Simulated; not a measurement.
## CH4BrClSi: molecular dynamics

CH4BrClSi, set up with RKS r2SCAN, rpa/6-31G*.

The geometry comes from this level: PBE0-D4/def2-TZVP.

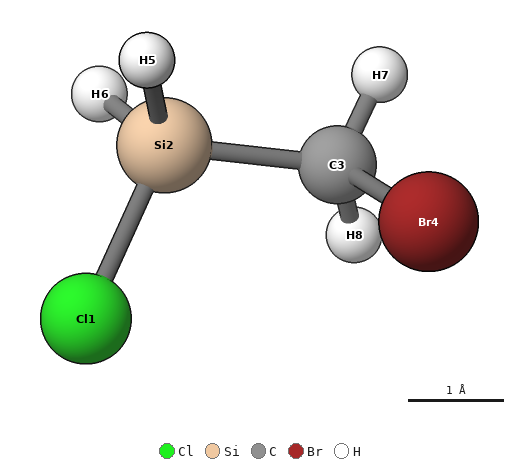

**Figure 1.** The input geometry (ball-and-stick view, seen at a tilt; atoms are numbered from 1 in the order of the input). Bond lengths as drawn: Br–C 1.94 Å, Cl–Si 2.05 Å, C–H 1.09 Å, C–Si 1.87 Å and H–Si 1.48 Å.

Input file:
```yaml
crystal:
  periodic: [false, false, false]
  atoms:
    - {symbol: Cl, position_ang: [-2.353460, -0.166095, 0.490025]}
    - {symbol: Si, position_ang: [-0.651268, 0.412680, -0.490813]}
    - {symbol: C, position_ang: [0.827080, -0.479490, 0.229714]}
    - {symbol: Br, position_ang: [1.125217, 0.070709, 2.067140]}
    - {symbol: H, position_ang: [-0.487711, 1.875330, -0.346369]}
    - {symbol: H, position_ang: [-0.794544, 0.032187, -1.918207]}
    - {symbol: H, position_ang: [1.735955, -0.242188, -0.324690]}
    - {symbol: H, position_ang: [0.690829, -1.560334, 0.237400]}
basis:
  gaussian: {orbitals: "6-31G*"}
hamiltonian: {xc: {name: r2SCAN}}
correlation: {method: rpa}
md: {timestep: 0.5 fs, n_steps: 50, ensemble: nvt_nose_hoover, temperature: 1500, initial_velocities: maxwell_boltzmann, seed: 82}
```

Machine: 4 threads of Arm Neoverse V1, 23 GiB of memory available, shared host.

Run as:
```bash
dft run in.yaml --threads 4 --pin off --events-out ev --progress --plain --max-ram 10444MiB
```

Log:
```
Error: forces are implemented only for Hartree–Fock and Kohn–Sham states of molecules, for MP2, coupled cluster and FCI on these and for active spaces without a correction or with SC-NEVPT2: ask for no forces
```

Outcome:

```json
{"quantity": "outcome", "value": "refused by the program"}
```

The program refused the input: “forces are implemented only for Hartree–Fock and Kohn–Sham states of molecules, for MP2, coupled cluster and FCI on these and for active spaces without a correction or with SC-NEVPT2: ask for no forces”

Run time: the run behind this (8 atoms in its input) lasted 0.05 s of wall time on 4 threads of Arm Neoverse V1. The machine was shared, and the program was a development build.
